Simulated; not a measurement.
## Electronic structure of ClH$_{2}$NSi$_{2}$ (SMILES [SiH2]=N[Si]Cl) in real space

```xyz
6

Cl   -1.5474    1.3007   -2.7008
N     0.2089    0.2909   -0.5151
Si    0.1592   -0.6021    0.8053
Si    0.4419    1.2570   -1.8773
H     0.4171   -2.0602    0.8086
H    -0.0939   -0.0438    2.1532
```

Geometry: B3LYP/6-31G*.

The calculation used an electronic-structure code, isolated molecule in a Gaussian basis; Kohn-Sham density functional theory, functional PBE0.

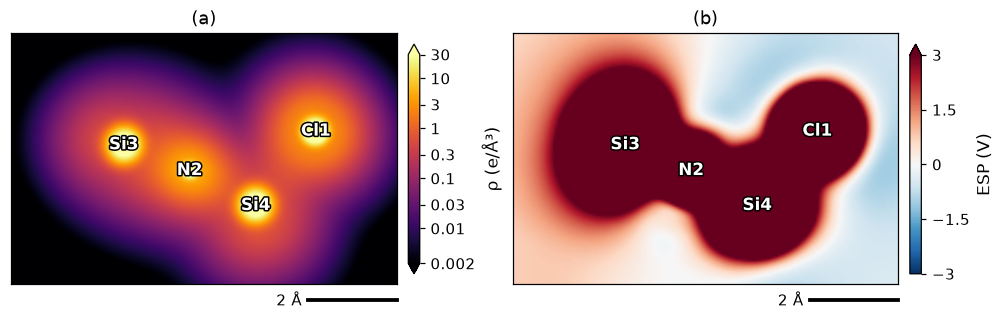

Figure 1. (a) total electron density; (b) electrostatic potential on the plane of atoms Cl1, Si4 and N2.

**Read the bonding off the picture.**

The section cuts through Cl, N and Si sites.
Si–N (1.59 Å): ρ is about 1.4 e/Å³ halfway.
Si–Cl (2.15 Å): the density is about 0.75 e/Å³ at the midpoint.
Si–N (1.69 Å): the density is about 1.1 e/Å³ at the midpoint.
In this plane, outside the dense part of the molecule, the potential is most negative (−1.0 V) near Cl1.

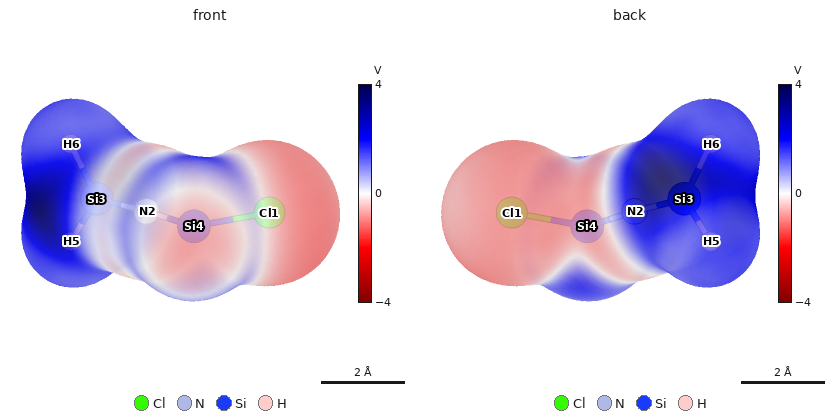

Figure 2. The electrostatic potential painted on the density surface at 0.004 e/bohr³, seen from the front and from behind; red is negative and blue positive.

**Describe the electrostatic potential map.**

The most negative region (about −1.0 V, or −23 kcal/mol for a unit charge) lies over Cl1, the most positive (about +3.8 V, or +88 kcal/mol for a unit charge) over Si3.

**What dipole moment does the calculation give?**

Its dipole moment is 5.03 D.

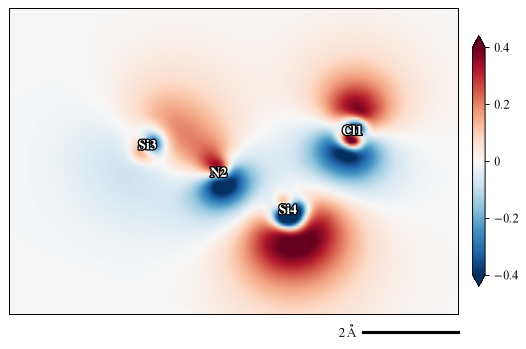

Figure 3. The HOMO on the plane of atoms Cl1, Si4 and N2 (values in Å⁻³ᐟ²; the overall sign is arbitrary).

**What is the character of this orbital?**

By Hirshfeld shares it lies mainly on Si4 (about 60 %), Cl1 (about 20 %), N2 (about 10 %) and Si3 (about 5 %). Its energy is −6.73 eV.

The run behind this (6 atoms in its input) took 12 s of wall time on one thread of Arm Neoverse V1. Command: `dft run input.yaml --threads 1 --pin off --max-ram 2610MiB --events-out events.jsonl --progress --plain --runs-dir runs`. The host was shared, and the program was a development build.
